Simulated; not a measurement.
## Run report: CmIr2, single-point calculation

- system: CmIr2 (Fd-3m, 6 atoms in the cell)
- method: DFT PBE, scalar-relativistic, plane waves, PAW, spin-polarised

It belongs to a series of runs on one base structure; here: volume × 1.040. Figures and captions count atoms from 1; the log counts them from 0 in places.

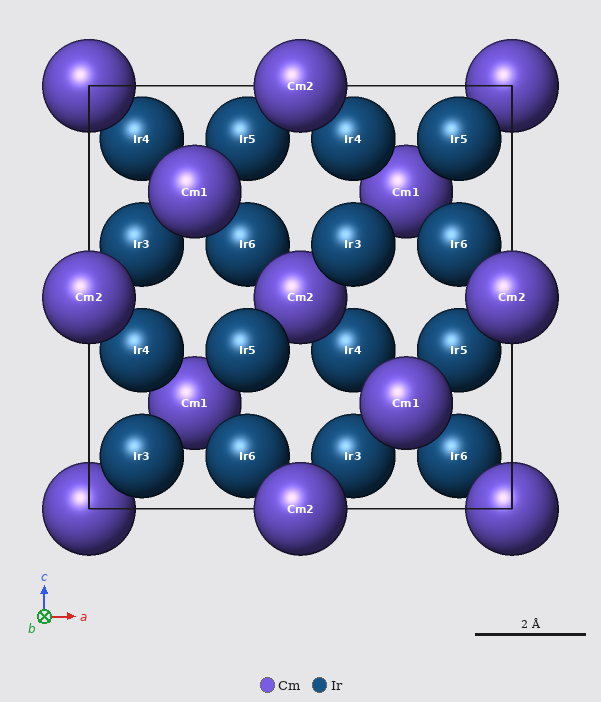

**Figure 1.** The structure as given in the input (spheres-only view of the cell 4 times as large as that of the calculation, set on its symmetry axes, along the b axis; atoms are numbered from 1 in the order of the input).

### Input
```yaml
crystal:
  lattice:
    - [0.0, 3.8631589253, 3.8631589253]
    - [3.8631589253, 0.0, 3.8631589253]
    - [3.8631589253, 3.8631589253, 0.0]
  atoms:
    - { symbol: Cm, position: [0.75, 0.75, 0.75], spin: 7.42 }
    - { symbol: Cm, position: [0.5, 0.5, 0.5], spin: 7.42 }
    - { symbol: Ir, position: [0.125, 0.125, 0.125] }
    - { symbol: Ir, position: [0.625, 0.125, 0.125] }
    - { symbol: Ir, position: [0.125, 0.625, 0.125] }
    - { symbol: Ir, position: [0.125, 0.125, 0.625] }
basis:
  ecutwfc: 420
  ecutrho_ratio: 4
kpoints:
  mp_grid: { grid: [8, 8, 8] }
hamiltonian:
  xc: pbe
scf:
  occupations: { method: gaussian, width: 0.05 }
output:
  forces: true
  stress: true
  eigenvalues: true
  populations: true
  write_density: true
  write_potential: true
  elf: true
  volumetric_format: npy
magnetization:
  spin_polarized: true
```

Run on 4 threads of an x86-64 CPU, shared host.

Command:
```bash
dft run input.yaml --threads 4 --pin off --max-ram 6144MiB --backend cpu --events-out ev --progress --plain --runs-dir out
```

### What the program printed
```
Cm: projections on atomic orbitals take those of the free atom [Xe 4f14 5d10] 5f7 6s2 6p6 6d1 7s2, of charge +0.00 (hamiltonian.pseudopotentials.projection_atoms); the dataset's partial waves leave at most 1.5e-4 of an orbital's norm unspanned inside its sphere
Engine: dft, x86_64-unknown-linux-gnu
Pseudopotentials: kind: paw
Pseudopotential: Cm, paw, valence charge 18, recommended cutoff 420 eV (normal), Cm.paw
Pseudopotential: Ir, paw, valence charge 17, recommended cutoff 420 eV (normal), Ir.paw
Functional definition: PBE
  parameter kappa = 0.804
  parameter beta = 0.06672455060314922
  exchange = pbe_x(kappa = kappa, mu = beta*pi^2/3)
  correlation = pbe_c(beta = beta)
Crystal: 6 atoms, lattice volume = 115.308 Å³
Basis set: ecut = 420 eV, 2229 PW (Γ), exchange–correlation on 80×80×80 points (8 copies of the dense FFT grid, shifted against one another)
Bands: 72, of which v1, the nominal top of the filled ones, is band 52 counted from 1 (51 counted from 0)
Symmetry: 48 space group operations
Space group: Fd-3m (ITA 227), of the structure as read, at distance tolerance 4.9e-5 Å
Magnetic group: BNS 227.128 (UNI 1630), of the structure as read, at distance tolerance 4.9e-5 Å
k-points: 29 of 512
Non-local potential: Cm, projectors of the file, l = 0: 3, l = 1: 2, l = 2: 2, l = 3: 3
Non-local potential: Ir, projectors of the file, l = 0: 3, l = 1: 2, l = 2: 2, l = 3: 1
PAW form: soft (Blöchl's): semilocal exchange-correlation on the pseudo side does not see the compensation charge
PAW one-centre angular grid: Cm, 590 points (default); XC on 64 Gauss nodes
PAW one-centre angular grid: Ir, 590 points (default); XC on 64 Gauss nodes
Initial density: superposition of atomic densities (chi_scale 0.1, normalization cell, long waves kept (reshape's long-wave potential 0.00 eV rms))
Starting moments: Σ|m| = 14.84 μB on 2 of 6 sites
Initial wavefunctions: pseudopotential atomic-orbital guess
Functional: x = pbe(κ = 0.804, μ = 0.2195149727645171), c = pbe(β = 0.06672455060314922)
SCF iter   1: F=—  HF=-80137.641757 eV  |F-HF|=—  |Δ(HF+E_count)|=         —  Δρ=5.85e-2 (↑5.85e-2 ↓5.53e-2)  dr2=3.14e1  dr2_m=8.06e-2  M=13.601 μB ∫|m|=14.436 μB  β_m=0.30  ethr=3.10e-3  ⟨swp⟩=3.9  Hψ=11784  notcnv=0  defer=3
Mixer restart at iter 1: flushing history
preconditioner: auto → Kerker (q_TF=auto, 2.682 Å⁻¹)  [metal: Δε(μ)=0.023 eV  Ē_g=8.720 eV  σ=0.050 eV  W_gap=0.24  n_scr=26 (ndim 8)  ℏωp=28.5 eV  f_vac=0.000  D(μ)=9.95/eV (n_scr^D=112)]
spin=Collinear: Kerker preconditioning applied to the charge; magnetization (m = ρ↑ − ρ↓) channel mixes plain (no charge-response kernel on spin).
SCF iter   2: F=—  HF=-80134.408086 eV  |F-HF|=—  |Δ(HF+E_count)|=    3.23e0  Δρ=2.33e-2 (↑2.27e-2 ↓2.33e-2)  dr2=4.39e0  dr2_m=1.85e-2  M=13.859 μB ∫|m|=14.237 μB  β_m=0.38  ethr=3.10e-3  ⟨swp⟩=2.2  Hψ=7138  notcnv=0  defer=395
SCF iter   3: F=—  HF=-80133.826139 eV  |F-HF|=—  |Δ(HF+E_count)|=   5.82e-1  Δρ=7.25e-3 (↑6.72e-3 ↓7.25e-3)  dr2=1.43e-1  dr2_m=5.43e-3  M=14.017 μB ∫|m|=14.117 μB  β_m=0.65  ethr=3.10e-3  ⟨swp⟩=2.1  Hψ=5608  notcnv=0  defer=394
SCF iter   4: F=—  HF=-80133.847978 eV  |F-HF|=—  |Δ(HF+E_count)|=   2.18e-2  Δρ=2.84e-3 (↑2.48e-3 ↓2.84e-3)  dr2=5.94e-2  dr2_m=2.24e-4  M=13.994 μB ∫|m|=14.072 μB  β_m=0.68  ethr=1.37e-4  ⟨swp⟩=2.2  Hψ=6874  notcnv=0  defer=395
SCF iter   5: F=—  HF=-80133.849901 eV  |F-HF|=—  |Δ(HF+E_count)|=   1.92e-3  Δρ=1.35e-3 (↑7.89e-4 ↓1.35e-3)  dr2=1.21e-2  dr2_m=1.99e-4  M=13.996 μB ∫|m|=14.084 μB  β_m=0.84  ethr=5.72e-5  ⟨swp⟩=2.3  Hψ=6071  notcnv=0  defer=395
SCF iter   6: F=—  HF=-80133.850569 eV  |F-HF|=—  |Δ(HF+E_count)|=   6.68e-4  Δρ=3.70e-4 (↑2.71e-4 ↓3.70e-4)  dr2=1.06e-3  dr2_m=1.50e-5  M=14.001 μB ∫|m|=14.104 μB  β_m=0.87  ethr=1.16e-5  ⟨swp⟩=1.6  Hψ=4824  notcnv=0  defer=399
SCF iter   7: F=—  HF=-80133.850395 eV  |F-HF|=—  |Δ(HF+E_count)|=   1.74e-4  Δρ=1.71e-4 (↑1.28e-4 ↓1.71e-4)  dr2=2.40e-4  dr2_m=5.06e-6  M=14.001 μB ∫|m|=14.109 μB  β_m=0.93  ethr=1.02e-6  ⟨swp⟩=2.0  Hψ=5463  notcnv=0  defer=399
SCF iter   8: F=—  HF=-80133.850404 eV  |F-HF|=—  |Δ(HF+E_count)|=   8.36e-6  Δρ=5.83e-5 (↑5.34e-5 ↓5.83e-5)  dr2=2.79e-5  dr2_m=3.88e-7  M=14.001 μB ∫|m|=14.110 μB  β_m=0.97  ethr=2.30e-7  ⟨swp⟩=1.5  Hψ=4472  notcnv=0  defer=399
SCF iter   9: F=—  HF=-80133.850405 eV  |F-HF|=—  |Δ(HF+E_count)|=   1.07e-6  Δρ=2.23e-5 (↑2.16e-5 ↓2.23e-5)  dr2=3.94e-6  dr2_m=2.15e-7  M=14.001 μB ∫|m|=14.109 μB  β_m=0.98  ethr=2.68e-8  ⟨swp⟩=1.7  Hψ=5180  notcnv=0  defer=399
SCF iter  10: F=—  HF=-80133.850405 eV  |F-HF|=—  |Δ(HF+E_count)|=   5.94e-8  Δρ=4.28e-6 (↑4.28e-6 ↓3.41e-6)  dr2=4.75e-8  dr2_m=8.26e-9  M=14.001 μB ∫|m|=14.109 μB  β_m=0.99  ethr=3.79e-9  ⟨swp⟩=1.7  Hψ=5708  notcnv=0  defer=399
SCF iter  11: F=-80133.850405 eV  HF=-80133.850405 eV  |F-HF|=1.86e-8  |Δ(HF+E_count)|=   4.43e-8  Δρ=2.07e-6 (↑1.81e-6 ↓2.07e-6)  dr2=2.36e-8  dr2_m=1.35e-10  M=14.001 μB ∫|m|=14.109 μB  ethr=4.57e-11  ⟨swp⟩=10.7  Hψ=24073  notcnv=0
SCF 1 converged in 11 iterations: F = -80133.850405 eV  dr2 = 2.36e-8
  greatest PAW one-centre occupation: 1.000 electrons in one spin orbital (limit 2), on the Ir atom at site 5 (counted from 0), in its partial waves of l = 0
```

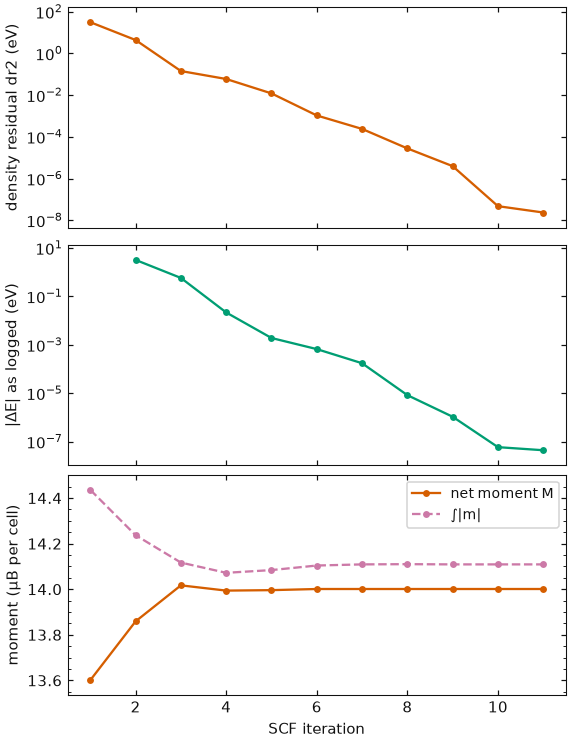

**Figure 2.** Convergence of the self-consistent field: density residual dr2, size of the energy change and magnetic moment against the SCF iteration. The residual falls at every step. The net moment goes from 13.6 to 14.0 μB per cell.

```
SCF converged after 11 iterations
Magnetization: 14.0008 μB (59.0004 up, 44.9996 down)
Absolute magnetization: 14.1163 μB (∫|ρ↑−ρ↓|, with the PAW one-centre terms)
Spin contamination: 0.1546 ħ² per cell (⟨S²⟩ above its minimum at these occupations)
Per-site moments (μB) at R_I (Å): [(6.761774905000492, 1.3213043931380604), (6.761774905000492, 1.3213043931380604), (-0.0054773307779215335, 1.1268121725633982), (-0.005477330777921654, 1.1268121725633982), (-0.0054773307779220895, 1.1268121725633982), (-0.005477330777922035, 1.1268121725633982)]
Free energy (F): -80133.850405 eV
Harris-Foulkes:  -80133.850405 eV  (|F-HF|=1.86e-8)
Internal energy: -80133.847368 eV  (E = F + TS)
E sigma→0 (E₀):  -80133.848886 eV
Entropy (-TS):   -0.003037 eV (-0.506 meV/atom)
Fermi energy:    20.218199 eV
--- Per-component energies (eV) ---
  E_band       = -393.545724
  E_kinetic    = 3201.869122
  E_local      = -8383.741651  (includes V_loc(G=0)·N_el)
  E_nonlocal   = 1855.060143
  E_hartree    = 3199.710257
  E_xc         = -1423.163411
  E_vxc        = -1583.643442  (∫ρ·V_xc dr)
  E_paw        = -64704.901866  (= ΣΔE_a)
  E_vpaw       = -1882.503723  (= ΣTr[D̂ρ^β])
  E_aug_tail   = 0.000238  (compensation charges beyond the density's cutoff)
  E_ewald      = -13878.680199
  E_smearing   = -0.003037  (= −TS)
  E_closure    = 0.000000  (closes the sum)
  Σ components = -80133.850405   (vs F -80133.850405, Δ=0.00e0)
--- Forces (eV/Å), atoms counted from 1 ---
  atom   1  Cm    -0.00000000     0.00000000     0.00000000
  atom   2  Cm     0.00000000     0.00000000     0.00000000
  atom   3  Ir     0.00000000    -0.00000000    -0.00000000
  atom   4  Ir     0.00000000     0.00000000     0.00000000
  atom   5  Ir     0.00000000    -0.00000000    -0.00000000
  atom   6  Ir     0.00000000    -0.00000000     0.00000000
  max |Σ_I F_I| component: 7.23e-20 eV/Å
--- Stress (GPa, compression-positive) ---
       -6.903858      -0.000000       0.000000
       -0.000000      -6.903858      -0.000000
        0.000000      -0.000000      -6.903858
  P = ⅓ Tr σ = -6.9039 GPa (-69.039 kbar)
--- Band table (eV; the first three rows and the last of 58) ---
  k-point 0 ↑: bands = ["-71.5563", "-71.5158", "-71.5158", "-71.5158", "-31.1949", "-31.1125", "-28.9693", "-28.5724", "-28.5724", "-28.5724", "-28.4038", "-28.4038", "-28.2393", "-28.2393", "-28.2393", "-28.1909", "-28.1909", "-28.1909", "-1.4584", "-1.4584", "-1.4584", "-0.9072", "-0.9072", "-0.9072", "11.6378", "14.1712", "14.7736", "14.7736", "14.7736", "16.2589", "16.2589", "16.7905", "16.7905", "16.7905", "17.4008", "17.4848", "17.4848", "17.4848", "17.6108", "17.6108", "17.6108", "17.7553", "17.7553", "17.7553", "17.7663", "17.7668", "17.7668", "17.7668", "19.3104", "19.3104", "19.4280", "19.4280", "19.4280", "19.6284", "19.6284", "19.7614", "19.7614", "19.7614", "20.5098", "20.5098", "20.5098", "21.3466", "22.2407", "22.2407", "22.2407", "23.1228", "23.1228", "23.1228", "26.8176", "26.8176", "26.9119", "28.2158"]
  k-point 1 ↑: bands = ["-71.5552", "-71.5169", "-71.5158", "-71.5158", "-31.1929", "-31.1148", "-28.9546", "-28.5719", "-28.5664", "-28.5664", "-28.4004", "-28.4004", "-28.2554", "-28.2423", "-28.2423", "-28.1977", "-28.1977", "-28.1909", "-1.4651", "-1.4651", "-1.4531", "-0.9184", "-0.8987", "-0.8987", "11.8216", "14.2919", "14.8485", "14.8544", "14.8544", "16.2921", "16.2921", "16.6029", "16.7595", "16.7595", "17.3963", "17.4543", "17.5135", "17.5135", "17.5691", "17.6240", "17.6240", "17.7021", "17.7021", "17.7604", "17.7855", "17.7971", "17.8220", "17.8220", "18.9431", "18.9431", "19.2182", "19.3653", "19.3653", "19.6246", "19.6246", "19.7675", "19.9674", "19.9674", "20.1957", "20.6170", "20.6170", "20.7697", "22.2407", "22.2820", "22.2820", "23.0378", "23.0378", "23.6654", "26.6357", "26.6357", "27.2099", "27.9059"]
  k-point 2 ↑: bands = ["-71.5521", "-71.5200", "-71.5158", "-71.5158", "-31.1873", "-31.1212", "-28.9162", "-28.5706", "-28.5516", "-28.5516", "-28.3888", "-28.3888", "-28.2973", "-28.2562", "-28.2562", "-28.2110", "-28.2110", "-28.1908", "-1.4805", "-1.4805", "-1.4513", "-0.9326", "-0.8794", "-0.8794", "12.3249", "14.5443", "15.0588", "15.0588", "15.1256", "16.1960", "16.3870", "16.3870", "16.7475", "16.7475", "17.3549", "17.3923", "17.4810", "17.5061", "17.5061", "17.6695", "17.6695", "17.7268", "17.7268", "17.7359", "17.8027", "17.8194", "17.8554", "17.8554", "18.5973", "18.6087", "18.6087", "18.7907", "18.7907", "19.1217", "19.6865", "19.6865", "19.7820", "19.9704", "19.9704", "20.6549", "21.1913", "21.1913", "22.0938", "22.0938", "22.2405", "23.0610", "23.0610", "24.1518", "26.3577", "26.3577", "27.2927", "27.8507"]
  k-point 28 ↓: bands = ["-71.5366", "-71.5366", "-71.5163", "-71.5163", "-28.7155", "-28.7155", "-28.4780", "-28.4780", "-28.3838", "-28.3838", "-28.3377", "-28.3377", "-28.2630", "-28.2630", "-28.2431", "-28.2431", "-27.4276", "-27.4276", "1.0043", "1.0043", "1.4639", "1.4639", "1.9457", "1.9457", "14.5940", "14.5940", "15.9466", "15.9466", "16.3455", "16.3455", "16.5645", "16.5645", "17.0926", "17.0926", "17.3658", "17.3658", "17.8047", "17.8047", "17.9216", "17.9216", "18.9696", "18.9696", "19.0166", "19.0166", "20.1163", "20.1163", "20.9759", "20.9759", "21.3345", "21.3345", "21.3468", "21.3468", "21.5817", "21.5817", "21.7511", "21.7511", "21.7779", "21.7779", "21.7959", "21.7959", "21.9370", "21.9370", "23.5996", "23.5996", "23.8699", "23.8699", "25.4217", "25.4217", "26.4934", "26.4934", "26.8798", "26.8798"]
--- Löwdin populations: 6 sites ---
  site symbol       q [e]    m [muB]
     0     Cm     18.2159     7.0392
     1     Cm     18.2159     7.0392
     2     Ir     16.7419    -0.0205
     3     Ir     16.7419    -0.0205
     4     Ir     16.7419    -0.0205
     5     Ir     16.7419    -0.0205
  spilling = 0.005776 (of n_electrons = 104.000000)
```

### File populations.tsv
```
# site	symbol	l	j	q_up	q_dn
# orbitals = lowdin
# n_electrons = 104.000000
# spilling = 0.005776
# projection_atom_Cm: [Xe 4f14 5d10] 5f7 6s2 6p6 6d1 7s2
0	Cm	0_6S	-	0.973582	0.974916
0	Cm	0_7S	-	0.362227	0.316566
0	Cm	1_6P	-	2.976129	2.960951
0	Cm	2_6D	-	1.375026	1.078694
0	Cm	3_5F	-	6.940592	0.257182
1	Cm	0_6S	-	0.973582	0.974916
1	Cm	0_7S	-	0.362227	0.316566
1	Cm	1_6P	-	2.976129	2.960951
1	Cm	2_6D	-	1.375026	1.078694
1	Cm	3_5F	-	6.940592	0.257182
2	Ir	0_5S	-	0.989647	0.989205
2	Ir	0_6S	-	0.430442	0.441899
2	Ir	1_5P	-	2.994623	2.993228
2	Ir	2_5D	-	3.945989	3.956865
3	Ir	0_5S	-	0.989647	0.989205
3	Ir	0_6S	-	0.430442	0.441899
3	Ir	1_5P	-	2.994623	2.993228
3	Ir	2_5D	-	3.945989	3.956865
4	Ir	0_5S	-	0.989647	0.989205
4	Ir	0_6S	-	0.430442	0.441899
4	Ir	1_5P	-	2.994623	2.993228
4	Ir	2_5D	-	3.945989	3.956865
5	Ir	0_5S	-	0.989647	0.989205
5	Ir	0_6S	-	0.430442	0.441899
5	Ir	1_5P	-	2.994623	2.993228
5	Ir	2_5D	-	3.945989	3.956865
```

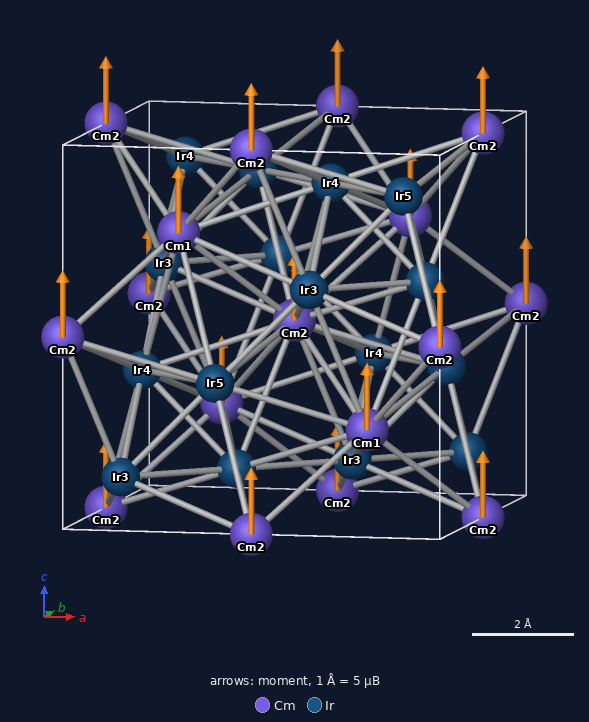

**Figure 3.** Magnetic moments of the sites as orange arrows (ball-and-stick view of the cell 4 times as large as that of the calculation, set on its symmetry axes, seen slightly off an axis; atoms are numbered from 1 in the order of the input); small moments hardly show. The run is collinear, so the axis drawn is arbitrary. Site moments: Cm1, Cm2 (6.76 μB). They are counted near the atoms and needn't add up to the moment of the cell.

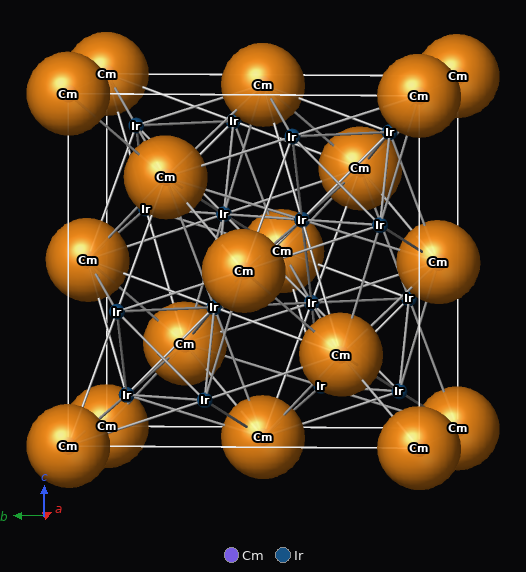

**Figure 4.** Isosurfaces of the spin density (up minus down) at +0.4 (orange) and −0.4 e/Å³ (purple), seen at an oblique angle. Sticks mark near contacts. The outline is the cell set on symmetry axes. The cell of the calculation (6 atoms) carries 14.0 μB net. Only one sign reaches the isovalue. The fields are those of the smooth PAW valence density.

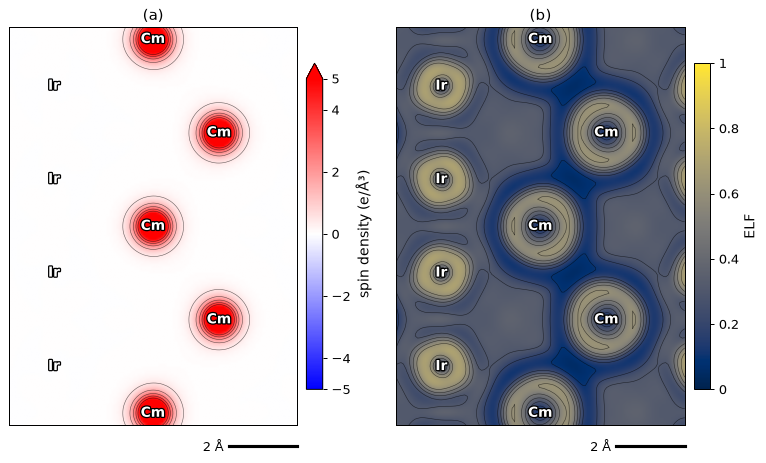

**Figure 5.** (a) magnetisation density (up minus down); (b) electron localisation function on the (101) plane of the conventional cell. Atoms in the plane: Cm and Ir. Ir–Ir (2.73 Å): the ELF is about 0.35 at the midpoint (no shared electron pair). Cm–Ir (3.20 Å): the ELF is about 0.20 at the midpoint; no localised pair between them. Cm–Cm (3.35 Å): the ELF is about 0.05 at the midpoint; no shared electron pair. The strong features right at Cm and Ir lie inside the PAW spheres (semicore, d or f shells) and say nothing about bonding. The cell of the calculation (6 atoms) carries 14.0 μB net.

### Summary

| quantity | value |
| --- | --- |
| outcome | converged |
| space group (tolerance 0.01 Å) | Fd-3m (227) |
| electrons treated | 104 |
| free energy | −80133.8504 eV |
| Fermi energy | 20.218 eV |
| gap on the k-point mesh | none (metallic) |
| net moment of the cell | 14.00 μB |
| integrated absolute moment | 14.12 μB |
| pressure | −6.90 GPa |
| largest force (length of the vector) | under 0.001 eV/Å |
| wall time | 63 s (CPU time 2.2 min) |
| peak memory | 0.79 GiB |

### Remarks

The electronic state found may not be the lowest one. Spin–orbit coupling is left out, which matters for Cm and Ir. The cell is under a tension of 6.9 GPa at this level, so it is not at its volume of zero pressure.
